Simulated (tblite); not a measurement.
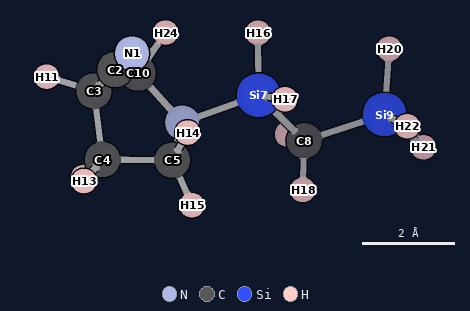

**Figure 1.** The input geometry (ball-and-stick view, seen at a tilt; atoms are numbered from 1 in the order of the input). Bond lengths as drawn: C–C 1.47 to 1.54 Å, C–H 1.08 to 1.12 Å, C–N 1.15 to 1.47 Å, C–Si 1.86 Å, H–Si 1.45 to 1.48 Å and N–Si 1.78 Å.

# Geometry relaxation of C6H14N2Si2 (part 1 of 4)

The run: geometry relaxation of C6H14N2Si2. Method and program: GFN2-xTB geometry optimisation, gas phase (tblite 0.8.0).

It belongs to a series of runs on one base structure; here: constitutional isomer.

### Log
```
step      E/eV     max force
  0    -795.90851    1.845
  1    -796.07352    0.886
  2    -796.11170    2.229
  3    -796.17408    1.094
  4    -796.23102    0.644
  5    -796.30021    0.603
  6    -796.32862    0.579
  7    -796.38146    0.459
  8    -796.41223    0.432
  9    -796.44296    0.467
 10    -796.46680    0.401
 11    -796.48895    0.358
 12    -796.50855    0.244
 13    -796.52549    0.222
 14    -796.53776    0.205
 15    -796.54842    0.210
 16    -796.56035    0.212
 17    -796.57166    0.221
 18    -796.57966    0.164
 19    -796.58452    0.137
 20    -796.58801    0.127
 21    -796.59192    0.125
 22    -796.59635    0.174
 23    -796.60076    0.148
 24    -796.60499    0.149
 25    -796.60918    0.159
 26    -796.61337    0.150
 27    -796.61853    0.172
 28    -796.62382    0.184
 29    -796.62889    0.181
 30    -796.63299    0.118
 31    -796.63606    0.121
 32    -796.63823    0.103
 33    -796.64010    0.122
 34    -796.64176    0.086
 35    -796.64332    0.078
 36    -796.64497    0.103
 37    -796.64686    0.121
 38    -796.64880    0.118
 39    -796.65038    0.077
 40    -796.65156    0.067
 41    -796.65275    0.087
 42    -796.65426    0.121
 43    -796.65600    0.112
 44    -796.65749    0.086
 45    -796.65855    0.068
 46    -796.65938    0.070
 47    -796.66023    0.065
 48    -796.66100    0.062
 49    -796.66156    0.044
 50    -796.66194    0.036
 51    -796.66219    0.035
 52    -796.66238    0.030
 53    -796.66257    0.033
 54    -796.66280    0.036
 55    -796.66309    0.041
 56    -796.66340    0.044
 57    -796.66371    0.042
 58    -796.66399    0.040
 59    -796.66425    0.043
 60    -796.66448    0.041
 61    -796.66469    0.033
 62    -796.66491    0.029
 63    -796.66514    0.032
 64    -796.66534    0.030
 65    -796.66548    0.027
 66    -796.66559    0.021
 67    -796.66571    0.022
 68    -796.66582    0.023
 69    -796.66590    0.020
 70    -796.66597    0.018
 71    -796.66604    0.019
 72    -796.66615    0.021
 73    -796.66628    0.026
 74    -796.66641    0.023
 75    -796.66652    0.023
 76    -796.66664    0.025
 77    -796.66678    0.027
 78    -796.66693    0.027
 79    -796.66707    0.027
 80    -796.66722    0.029
 81    -796.66741    0.035
 82    -796.66766    0.033
 83    -796.66795    0.038
 84    -796.66825    0.043
 85    -796.66860    0.046
 86    -796.66910    0.052
 87    -796.66982    0.066
 88    -796.67075    0.076
 89    -796.67178    0.073
 90    -796.67285    0.068
 91    -796.67386    0.081
 92    -796.67472    0.075
 93    -796.67544    0.081
 94    -796.67528    0.338
 95    -796.67664    0.082
 96    -796.67728    0.092
 97    -796.67911    0.060
 98    -796.67970    0.070
 99    -796.68037    0.068
100    -796.68162    0.093
101    -796.68224    0.082
102    -796.68312    0.056
103    -796.68373    0.062
104    -796.68428    0.107
105    -796.68477    0.088
106    -796.68531    0.047
107    -796.68646    0.053
108    -796.68720    0.056
109    -796.68829    0.062
110    -796.68917    0.047
111    -796.69011    0.075
112    -796.69061    0.078
113    -796.69137    0.114
114    -796.69215    0.044
115    -796.69266    0.036
116    -796.69306    0.036
117    -796.69342    0.041
118    -796.69380    0.047
119    -796.69421    0.045
120    -796.69468    0.057
121    -796.69515    0.072
122    -796.69556    0.099
123    -796.69607    0.062
124    -796.69655    0.048
125    -796.69693    0.034
126    -796.69718    0.040
127    -796.69734    0.035
128    -796.69763    0.047
129    -796.69795    0.040
130    -796.69825    0.033
131    -796.69843    0.028
132    -796.69854    0.026
133    -796.69862    0.023
134    -796.69869    0.017
135    -796.69874    0.020
136    -796.69879    0.021
137    -796.69884    0.018
138    -796.69891    0.017
139    -796.69896    0.016
140    -796.69901    0.015
141    -796.69906    0.015
142    -796.69912    0.016
143    -796.69920    0.021
144    -796.69929    0.023
145    -796.69940    0.023
146    -796.69952    0.024
147    -796.69967    0.028
148    -796.69981    0.036
149    -796.69999    0.033
150    -796.70017    0.028
151    -796.70045    0.038
152    -796.70061    0.035
153    -796.70083    0.031
154    -796.70100    0.039
155    -796.70114    0.030
156    -796.70131    0.028
157    -796.70152    0.029
158    -796.70167    0.030
159    -796.70185    0.026
160    -796.70203    0.034
161    -796.70224    0.032
162    -796.70241    0.035
163    -796.70259    0.026
164    -796.70271    0.024
165    -796.70284    0.019
166    -796.70295    0.022
167    -796.70306    0.022
168    -796.70314    0.019
169    -796.70320    0.027
170    -796.70327    0.026
171    -796.70335    0.017
172    -796.70346    0.021
173    -796.70355    0.023
174    -796.70368    0.020
175    -796.70382    0.022
176    -796.70398    0.025
177    -796.70405    0.038
178    -796.70421    0.028
179    -796.70433    0.023
180    -796.70455    0.031
181    -796.70476    0.036
182    -796.70512    0.058
183    -796.70558    0.060
184    -796.70521    0.180
185    -796.70665    0.049
186    -796.70737    0.057
187    -796.70631    0.244
188    -796.70966    0.074
189    -796.71076    0.058
190    -796.70497    0.360
191    -796.71264    0.052
192    -796.71393    0.054
193    -796.71012    0.388
194    -796.71758    0.068
195    -796.71951    0.085
196    -796.71387    0.541
197    -796.72385    0.091
198    -796.72574    0.101
199    -796.72684    0.374
200    -796.73038    0.114
201    -796.73184    0.118
202    -796.73566    0.135
203    -796.73740    0.111
204    -796.73899    0.156
205    -796.74185    0.116
206    -796.74432    0.183
207    -796.74639    0.091
208    -796.74767    0.089
209    -796.74860    0.089
210    -796.74982    0.171
211    -796.75125    0.074
212    -796.75255    0.084
213    -796.75359    0.168
214    -796.75453    0.067
215    -796.75528    0.092
216    -796.75599    0.082
217    -796.75671    0.058
218    -796.75768    0.064
219    -796.75837    0.067
220    -796.75887    0.054
221    -796.75918    0.049
222    -796.75947    0.046
223    -796.75988    0.036
224    -796.76015    0.037
225    -796.76039    0.027
226    -796.76054    0.028
227    -796.76069    0.029
228    -796.76087    0.031
229    -796.76106    0.027
230    -796.76121    0.024
231    -796.76134    0.021
232    -796.76151    0.024
233    -796.76173    0.024
234    -796.76196    0.024
235    -796.76216    0.030
236    -796.76235    0.026
237    -796.76250    0.023
238    -796.76260    0.025
239    -796.76270    0.018
240    -796.76278    0.022
241    -796.76285    0.021
242    -796.76290    0.013
243    -796.76295    0.015
244    -796.76301    0.016
245    -796.76305    0.015
246    -796.76310    0.014
247    -796.76314    0.013
248    -796.76319    0.015
249    -796.76326    0.015
250    -796.76332    0.016
251    -796.76339    0.015
252    -796.76346    0.025
253    -796.76355    0.029
254    -796.76365    0.025
255    -796.76377    0.021
256    -796.76391    0.023
257    -796.76406    0.028
258    -796.76422    0.031
259    -796.76439    0.027
260    -796.76457    0.031
261    -796.76480    0.035
262    -796.76507    0.038
263    -796.76536    0.034
264    -796.76558    0.026
265    -796.76576    0.023
266    -796.76590    0.023
267    -796.76603    0.022
268    -796.76614    0.016
269    -796.76621    0.020
270    -796.76628    0.020
271    -796.76637    0.021
272    -796.76645    0.020
273    -796.76651    0.017
274    -796.76656    0.012
275    -796.76661    0.013
276    -796.76665    0.020
277    -796.76670    0.020
278    -796.76673    0.011
279    -796.76676    0.012
280    -796.76678    0.012
281    -796.76680    0.014
282    -796.76681    0.010
```

### Trajectory as extended XYZ (Å, eV, eV/Å), 34 of the 283 frames kept, from step=0 to step=282
```
24
Properties=species:S:1:pos:R:3:forces:R:3 step=0 energy=-795.90851
N    -3.0063    2.4616    0.2879    0.0170  -0.5270  -0.3250
C    -2.8683    1.4503   -0.2387   -0.1680   0.1300  -0.4710
C    -2.6814    0.1505   -0.8988   -1.0750   0.6240   0.3950
C    -2.6119   -0.8707    0.2229   -0.5500   0.2460   1.0280
C    -1.2571   -0.4377    0.8041   -0.6900  -0.5370  -1.3100
N    -0.4582   -0.5347   -0.4224    1.4190   0.4530   0.6580
Si    1.0736    0.3531   -0.2335   -0.5740  -0.6950   0.0530
C     2.4702   -0.8379    0.0877   -0.1530  -0.9770   0.1160
Si    4.0023    0.1585    0.4218    0.5750   0.7660   0.0900
C    -1.2959    0.0286   -1.4696    1.1990   1.3240  -0.4620
H    -3.4994   -0.0302   -1.6067    0.1660   0.1270   0.0080
H    -2.5632   -1.8608   -0.2426   -0.0770   0.0520   0.5380
H    -3.4329   -0.7449    0.9643    0.3870  -0.4030  -0.5420
H    -1.3333    0.6321    1.0349   -0.0310  -0.3540   0.8480
H    -0.9107   -1.0640    1.6118    0.3040   0.0500   0.0690
H     1.3654    1.0380   -1.4781    0.0170   0.2150  -0.2470
H     0.9430    1.3065    0.8719    0.0070   0.1290  -0.0490
H     2.2698   -1.4815    0.9625    0.0160   0.1790  -0.4860
H     2.6321   -1.4922   -0.7822   -0.1330   0.1310   0.3800
H     4.3164    1.0385   -0.7225   -0.0710  -0.1480   0.1950
H     5.1467   -0.6951    0.6701    0.2350  -0.2300   0.0300
H     3.7805    0.9771    1.6241    0.0450  -0.0370  -0.1250
H    -1.2349   -0.5627   -2.3865   -0.0870  -0.0980   0.1440
H    -0.8581    1.0375   -1.6724   -0.7770  -0.4200  -0.5370
24
Properties=species:S:1:pos:R:3:forces:R:3 step=9 energy=-796.44296
N    -3.0522    2.4835    0.2013   -0.0800   0.0440  -0.1230
C    -2.9381    1.4741   -0.3243   -0.0720  -0.0930   0.0740
C    -2.7248    0.1690   -0.9058    0.0450  -0.1660   0.0470
C    -2.6340   -0.8638    0.2477   -0.0070   0.1250  -0.1100
C    -1.2650   -0.4670    0.8047   -0.0830  -0.0680  -0.1030
N    -0.4501   -0.3331   -0.4018   -0.1480   0.1520   0.1100
Si    1.1189    0.3634   -0.2292    0.0480   0.0660   0.0570
C     2.5105   -0.8774    0.1120   -0.0830   0.1520  -0.0270
Si    4.0729    0.1533    0.4501   -0.1290  -0.0290  -0.0340
C    -1.3032    0.1301   -1.4978    0.0090  -0.2860   0.2860
H    -3.4793   -0.0291   -1.6738   -0.0420  -0.0740   0.2010
H    -2.6270   -1.8907   -0.1353    0.1000   0.2360  -0.0830
H    -3.4491   -0.7847    0.9698    0.1060   0.1660  -0.0340
H    -1.3672    0.5089    1.3234    0.0580  -0.3110  -0.0500
H    -0.8190   -1.1782    1.5183   -0.1520   0.1100  -0.4280
H     1.3691    1.0614   -1.4898    0.0970   0.0020  -0.0760
H     0.9903    1.3564    0.8447    0.1940   0.0880   0.0830
H     2.2813   -1.5313    0.9514    0.0060   0.0850   0.0500
H     2.6503   -1.5343   -0.7458    0.0440   0.0700  -0.0040
H     4.3211    1.0303   -0.7032    0.0480  -0.1160   0.0940
H     5.2169   -0.7346    0.6772    0.0050   0.0390   0.0140
H     3.8171    1.0003    1.6231    0.1140  -0.1050  -0.0530
H    -1.2474   -0.5965   -2.3179   -0.0390   0.0310   0.0310
H    -1.0038    1.1098   -1.8888   -0.0390  -0.1160   0.0780
24
Properties=species:S:1:pos:R:3:forces:R:3 step=17 energy=-796.57166
N    -3.1584    2.5210    0.0729   -0.0830   0.0530  -0.0190
C    -3.0152    1.4800   -0.3768   -0.0080   0.0640   0.0600
C    -2.7613    0.1656   -0.9067   -0.0300  -0.0650   0.0550
C    -2.6451   -0.8388    0.2481    0.0210  -0.0190  -0.0720
C    -1.2602   -0.4964    0.7904   -0.0870  -0.1680   0.0630
N    -0.4664   -0.1338   -0.3697   -0.1160   0.0080   0.0830
Si    1.1457    0.4528   -0.2152   -0.0520  -0.0620   0.0100
C     2.5030   -0.8438    0.1263   -0.0650   0.1030  -0.0070
Si    4.1016    0.1198    0.4658   -0.0200   0.0630  -0.0180
C    -1.3417    0.1431   -1.4936   -0.0120  -0.1120   0.1190
H    -3.5372   -0.0939   -1.6311    0.0430  -0.0010  -0.0280
H    -2.6462   -1.8558   -0.1506   -0.1140   0.0560   0.0160
H    -3.4414   -0.7227    0.9881    0.1490  -0.0660  -0.0780
H    -1.3593    0.3271    1.5084    0.1610   0.1460  -0.0400
H    -0.8038   -1.3365    1.3130    0.0680  -0.0960   0.0380
H     1.4247    1.0619   -1.5147    0.0020   0.0530  -0.0440
H     1.1658    1.4425    0.8740    0.0160   0.0150  -0.0190
H     2.2659   -1.4905    0.9704   -0.0440   0.0670   0.0040
H     2.6541   -1.5035   -0.7290   -0.0840   0.0550   0.0130
H     4.3727    0.9781   -0.6876    0.0520  -0.0070  -0.0170
H     5.2511   -0.7532    0.6897    0.0310  -0.1150   0.0130
H     3.9104    0.9671    1.6422    0.0370  -0.0130   0.0470
H    -1.2669   -0.6628   -2.2333    0.0170   0.0090  -0.0780
H    -1.1040    1.0924   -1.9712    0.1180   0.0330  -0.1000
24
Properties=species:S:1:pos:R:3:forces:R:3 step=26 energy=-796.61337
N    -3.2716    2.5503    0.0001   -0.0190  -0.0670   0.0060
C    -3.0586    1.4952   -0.3869    0.0490   0.0730  -0.0110
C    -2.7607    0.1770   -0.8880   -0.0140  -0.0180  -0.0130
C    -2.6416   -0.8392    0.2579   -0.0240   0.0340  -0.0910
C    -1.2371   -0.5454    0.7885   -0.0690  -0.1210   0.0220
N    -0.4635   -0.1050   -0.3598   -0.0450  -0.0080   0.0180
Si    1.1359    0.5151   -0.2201    0.0090   0.0240   0.0040
C     2.4797   -0.7755    0.1377    0.0060  -0.0090  -0.0040
Si    4.1252    0.1093    0.4718   -0.0120  -0.0300  -0.0010
C    -1.3425    0.1364   -1.4849   -0.0280  -0.0530   0.0280
H    -3.5252   -0.0989   -1.6196   -0.0020   0.0100  -0.0060
H    -2.7080   -1.8450   -0.1670    0.0950   0.0540   0.0820
H    -3.4211   -0.7324    1.0151    0.1170   0.0660  -0.0440
H    -1.2778    0.2365    1.5589   -0.0120   0.0500  -0.0600
H    -0.7896   -1.4286    1.2487    0.0850  -0.0690  -0.0300
H     1.4169    1.0992   -1.5317   -0.0460   0.0610  -0.0230
H     1.2240    1.5048    0.8620   -0.1220   0.0870  -0.0040
H     2.2193   -1.4030    0.9881   -0.0160   0.0070   0.0300
H     2.5872   -1.4446   -0.7144    0.0220  -0.0400  -0.0040
H     4.4454    0.9485   -0.6825    0.0300   0.0190   0.0020
H     5.2267   -0.8309    0.6908   -0.0170  -0.0810  -0.0110
H     3.9915    0.9354    1.6722    0.0160   0.0180   0.0030
H    -1.2842   -0.6900   -2.2062   -0.0060  -0.0840   0.0190
H    -1.0822    1.0503   -2.0207    0.0020   0.0770   0.0880
24
Properties=species:S:1:pos:R:3:forces:R:3 step=34 energy=-796.64176
N    -3.3622    2.5497   -0.0398    0.0590  -0.0470   0.0110
C    -3.0729    1.5043   -0.4031    0.0230   0.0210   0.0410
C    -2.7447    0.1855   -0.8827   -0.0480  -0.0580   0.0410
C    -2.6240   -0.8334    0.2604   -0.0330  -0.0120   0.0090
C    -1.2049   -0.5936    0.7782   -0.0330  -0.0390  -0.0210
N    -0.4437   -0.1167   -0.3622   -0.0430   0.0520  -0.0340
Si    1.1242    0.5809   -0.2257    0.0120   0.0040   0.0020
C     2.4574   -0.7179    0.1466   -0.0020  -0.0050   0.0150
Si    4.1454    0.0826    0.4763   -0.0230  -0.0050   0.0000
C    -1.3312    0.1194   -1.4781   -0.0570  -0.0010  -0.0120
H    -3.5094   -0.0856   -1.6174    0.0090  -0.0670   0.0110
H    -2.7170   -1.8399   -0.1522    0.0010   0.0270   0.0060
H    -3.3768   -0.6999    1.0356   -0.0030   0.0220   0.0030
H    -1.2238    0.1597    1.5761    0.0590   0.0080   0.0020
H    -0.7611   -1.5086    1.1839   -0.0030   0.0270   0.0000
H     1.3635    1.1738   -1.5427    0.0170   0.0220  -0.0030
H     1.1584    1.6044    0.8294   -0.0450   0.0210   0.0060
H     2.1735   -1.3199    1.0089   -0.0110   0.0150   0.0450
H     2.5403   -1.4159   -0.6864    0.0070   0.0200  -0.0200
H     4.5235    0.9256   -0.6579    0.0110  -0.0130  -0.0210
H     5.1713   -0.9455    0.6775   -0.0080  -0.0280  -0.0060
H     4.0703    0.9115    1.6800    0.0040  -0.0040   0.0180
H    -1.3017   -0.7277   -2.1772    0.0660  -0.0030  -0.0520
H    -1.0660    1.0271   -2.0175    0.0430   0.0400  -0.0420
24
Properties=species:S:1:pos:R:3:forces:R:3 step=43 energy=-796.65600
N    -3.3468    2.5297   -0.0361    0.0400  -0.0380  -0.0080
C    -3.0732    1.4862   -0.4164    0.0080   0.0210   0.0000
C    -2.7471    0.1656   -0.8931   -0.0530  -0.0520   0.0840
C    -2.6174   -0.8261    0.2740   -0.0020  -0.0520  -0.0190
C    -1.1820   -0.6108    0.7606   -0.0230  -0.0480  -0.0260
N    -0.4481   -0.0779   -0.3729   -0.0090   0.0020  -0.0540
Si    1.1102    0.6385   -0.2282    0.0020   0.0100   0.0020
C     2.4319   -0.6686    0.1680    0.0140   0.0280   0.0020
Si    4.1537    0.0618    0.4843   -0.0160  -0.0080   0.0020
C    -1.3332    0.1165   -1.4965   -0.0980   0.0000   0.0320
H    -3.5223   -0.1421   -1.6026    0.0560   0.0400  -0.0260
H    -2.7376   -1.8373   -0.1171    0.0030  -0.0240   0.0080
H    -3.3598   -0.6679    1.0575    0.0740   0.0490  -0.0380
H    -1.1594    0.0963    1.5965    0.0040   0.0620   0.0190
H    -0.7368   -1.5492    1.1093    0.0160   0.0060  -0.0240
H     1.3617    1.2331   -1.5435    0.0130  -0.0070   0.0140
H     1.0896    1.6753    0.8152    0.0230  -0.0110   0.0170
H     2.1362   -1.2525    1.0405   -0.0190   0.0170  -0.0150
H     2.5044   -1.3758   -0.6597   -0.0430   0.0030   0.0170
H     4.5758    0.8804   -0.6528   -0.0120  -0.0010  -0.0060
H     5.1198   -1.0284    0.6635   -0.0020  -0.0010   0.0130
H     4.1291    0.8827    1.6956    0.0070   0.0010   0.0040
H    -1.2773   -0.7345   -2.1914    0.0090  -0.0040   0.0080
H    -1.0833    1.0250   -2.0451    0.0090   0.0060  -0.0050
```

Timing: the GFN2-xTB geometry optimisation behind this (24 atoms in its input) took 3 s (wall time) on one thread of Arm Neoverse V2, with a peak memory of 0.19 GiB. The host was shared, so the time is rough.
